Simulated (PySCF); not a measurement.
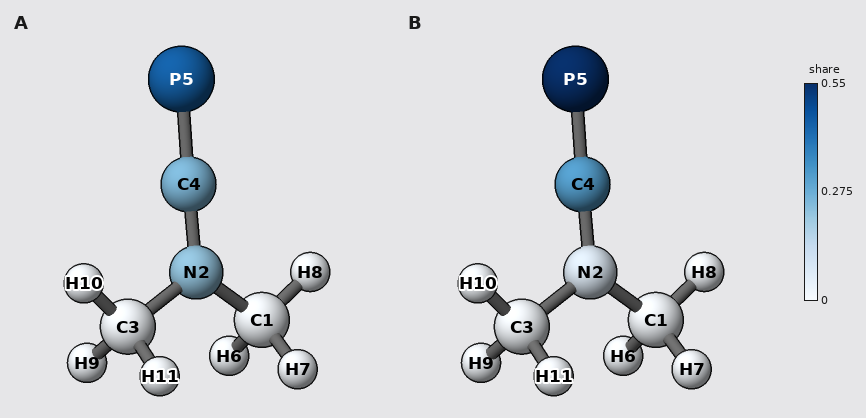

Each panel colours the atoms by their Löwdin share in one orbital (up to four of the largest shares; other atoms are shown as zero). The computed structure is the end point of a GFN2-xTB optimisation. No frequency run is at hand to confirm it as a minimum. Level of theory: CAM-B3LYP/def2-SVPD (PySCF 2.14.0).

The panels show the HOMO, LUMO, in some order. Which is which?

Answer. A: HOMO, −6.85 eV; P5 0.44, C4 0.25, N2 0.22
B: LUMO, 0.43 eV; P5 0.55, C4 0.31, N2 0.06

The geometry is semi-empirical. Around P such bond lengths and angles can be off by a tenth of an ångström or more and by several degrees, and values that hang on the shape move with them.

Run time: the TDDFT CAM-B3LYP/def2-SVPD run behind this (11 atoms in its input) took 15 s on one thread of Arm Neoverse V1, with a peak memory of 0.67 GiB. The host was shared with other jobs.
